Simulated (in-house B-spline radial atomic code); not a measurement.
Sm²⁺ (Z = 62, 60 electrons); electrons: [Xe] 4f6. It is put inside a hard spherical wall of varying radius. Computed with an in-house B-spline radial code: non-relativistic LDA (Slater, VWN5), spherical fractional occupations, point nucleus, hard spherical wall, basis-set limit. The runs are spin-unpolarised. Wanted, and plotted below: the outer orbital energies, on a scale that is linear within ±10 eV and logarithmic beyond.

The levels rise as the wall closes in: 4f goes from −18.9 eV at 9.47 bohr to 148.3 eV at 1.3 bohr and passes zero between 2.84 and 2.45 bohr. On compression 4f drops below 5p between 2.08 and 1.69 bohr and 4f drops below 5s between 1.69 and 1.3 bohr; in each crossing pair the level of higher l rises less. The fastest to rise is 5p (by 312.6 eV), the slowest 4f (by 167.2 eV): the wall presses hardest on the most extended orbitals.

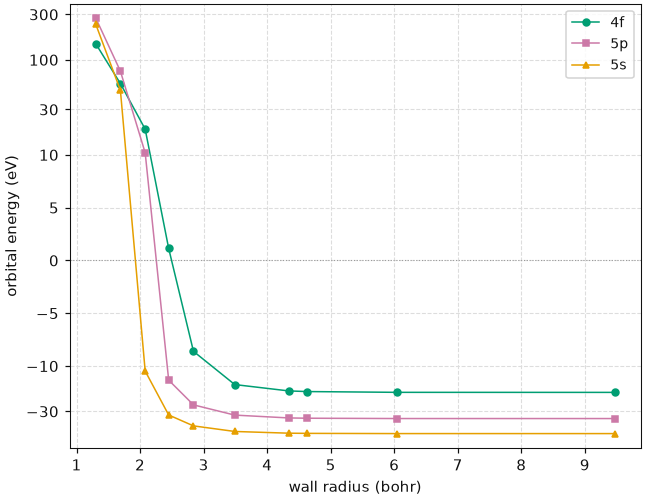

Timing: 10 timed runs behind this took 0.06 to 0.09 s of wall time each (median 0.07 s), on one thread (processor not recorded).
